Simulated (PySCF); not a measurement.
# C$_{3}$H$_{10}$N$_{2}$Si (SMILES [H]/N=C/CN(C)[SiH3]): what the fields show

```json
{"atom": "C", "x (Å)": "-0.8634", "y (Å)": "-1.2778", "z (Å)": "0.6718"}
{"atom": "N", "x (Å)": "-0.7551", "y (Å)": "-0.1189", "z (Å)": "-0.1821"}
{"atom": "Si", "x (Å)": "-1.2139", "y (Å)": "1.4312", "z (Å)": "0.4159"}
{"atom": "C", "x (Å)": "0.3041", "y (Å)": "-0.2287", "z (Å)": "-1.1444"}
{"atom": "C", "x (Å)": "1.6987", "y (Å)": "-0.1055", "z (Å)": "-0.6043"}
{"atom": "N", "x (Å)": "1.9126", "y (Å)": "0.1805", "z (Å)": "0.5958"}
{"atom": "H", "x (Å)": "0.0078", "y (Å)": "-1.3907", "z (Å)": "1.3237"}
{"atom": "H", "x (Å)": "-1.7512", "y (Å)": "-1.1827", "z (Å)": "1.2924"}
{"atom": "H", "x (Å)": "-0.9593", "y (Å)": "-2.1795", "z (Å)": "0.0590"}
{"atom": "H", "x (Å)": "-2.5491", "y (Å)": "1.2174", "z (Å)": "0.9798"}
{"atom": "H", "x (Å)": "-0.3531", "y (Å)": "2.0654", "z (Å)": "1.4197"}
{"atom": "H", "x (Å)": "-1.2651", "y (Å)": "2.2729", "z (Å)": "-0.7834"}
{"atom": "H", "x (Å)": "0.2306", "y (Å)": "-1.1949", "z (Å)": "-1.6654"}
{"atom": "H", "x (Å)": "0.1809", "y (Å)": "0.5558", "z (Å)": "-1.8991"}
{"atom": "H", "x (Å)": "2.4783", "y (Å)": "-0.2863", "z (Å)": "-1.3618"}
{"atom": "H", "x (Å)": "2.8895", "y (Å)": "0.2508", "z (Å)": "0.8710"}
```

Geometry: GFN2-xTB.

All numbers below come from B3LYP/def2-SVPD, SCF density, gas phase (PySCF).

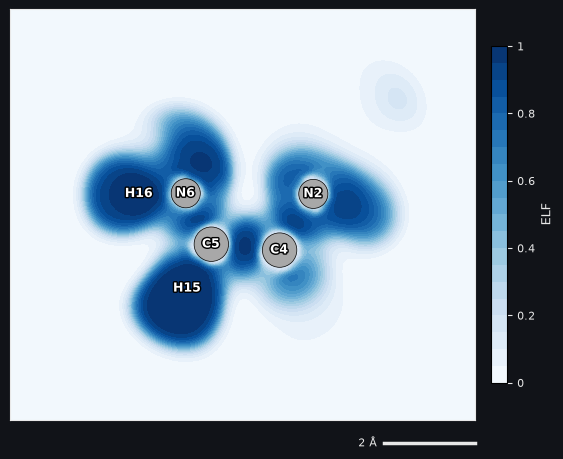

Figure 1. Electron localisation function on the plane of atoms N2, C4 and C5. Grey discs cover the atomic cores.

> Interpret the plot.

The section cuts through N, C and H sites.
C–N (1.25 Å): the ELF peaks at about 0.90 between the atoms (a multiple bond).
C–C (1.50 Å): the ELF peaks at about 0.95 between the atoms: a shared electron pair.
N–H (1.02 Å): the ELF climbs to about 1 towards the hydrogen, as it does in any bond to H; a covalent bond by its length.
C–N (1.44 Å): the ELF peaks at about 0.95 between the atoms, as expected for a covalent bond.
C–H (1.10 Å): the ELF climbs to about 1 towards the hydrogen (a covalent bond by its length).
The ELF also peaks beside N2 and N6, away from the bonds: lone-pair regions.

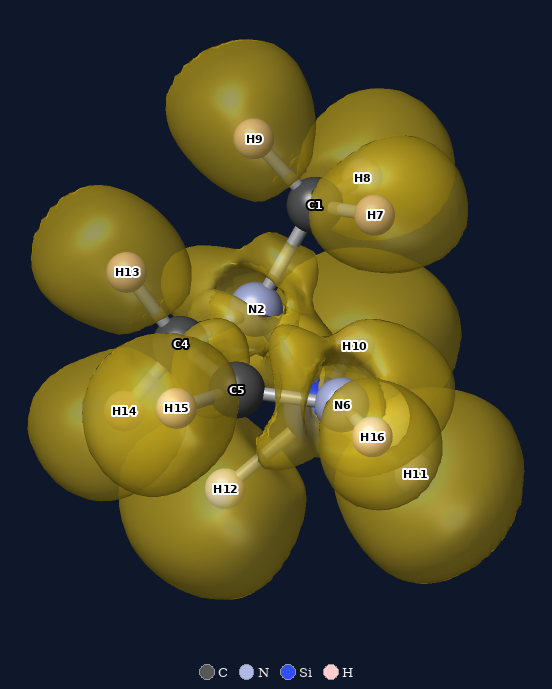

Figure 2. Isosurface of the ELF at 0.75 (yellow), seen at an oblique angle. Core shells and regions of very low density are left out.

> Describe the localisation domains.

The ELF exceeds this value in one region between bonded C–C atoms (shared pairs), nine regions around hydrogen nuclei, one region on N in which the atom's valence shell and bonds are merged and one joined region spread over several atoms (H, N), in which their bonds and any lone pairs are merged.

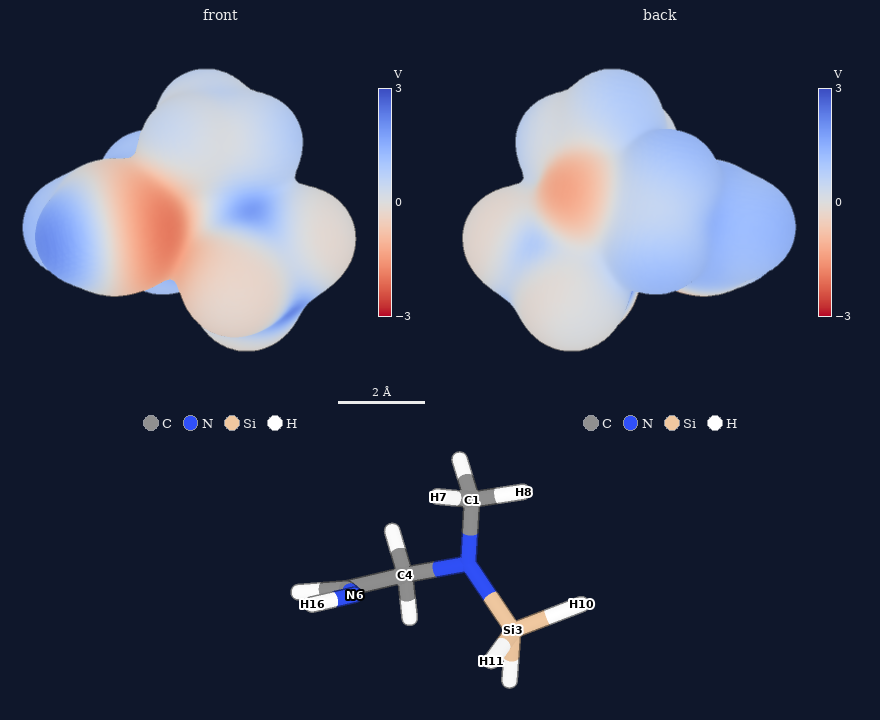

Figure 3. The molecular electrostatic potential painted on the density surface at 0.004 e/bohr³, seen from the front and from behind; the colour scale runs from red (negative) to blue (positive). The bare structure is drawn below in the same view.

> Describe the electrostatic potential map.

The most negative region (about −1.8 V, or −42 kcal/mol for a unit charge) lies over N6, the most positive (about +2.0 V, or +46 kcal/mol for a unit charge) over Si3 and H16. N6 is a likely acceptor of a hydrogen bond.

Timing: the TDDFT B3LYP/def2-SVPD run behind this (16 atoms in its input) took 66 s (wall time) on one thread of Arm Neoverse N1, with a peak memory of 0.83 GiB. The host was shared with other jobs, which can slow a run.
